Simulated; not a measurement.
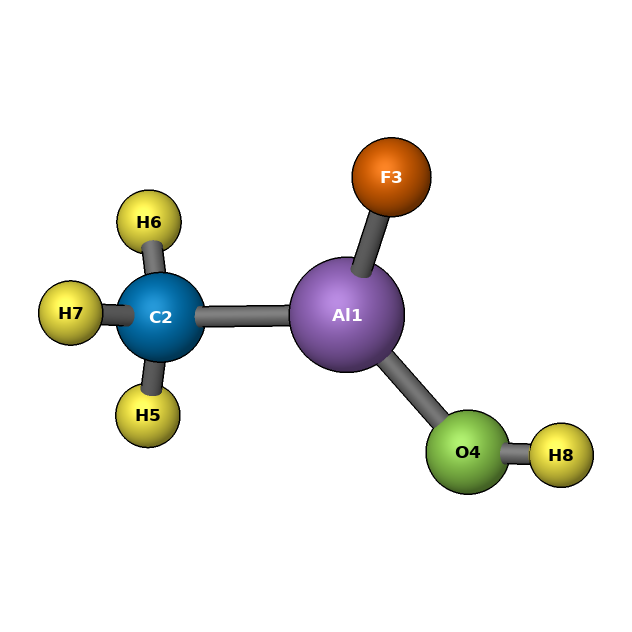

The questions are on Mulliken charges. Computed geometry: PBE0-D4/def2-TZVP optimisation. Method: RKS PBE0-D4/def2-TZVP.

List the Mulliken charges.

| atom | value (e) |
| --- | --- |
| Al1 | 0.74 |
| C2 | −0.62 |
| F3 | −0.36 |
| O4 | −0.54 |
| H5 | 0.16 |
| H6 | 0.15 |
| H7 | 0.15 |
| H8 | 0.32 |

Mulliken values depend strongly on the basis set and can even reverse the polarity of a bond.

Timing: the PBE0-D4/def2-TZVP vibrational analysis behind this (8 atoms in its input) took 32 s on 8 threads of Arm Neoverse V1. The host was shared with other jobs. The program was a development build.
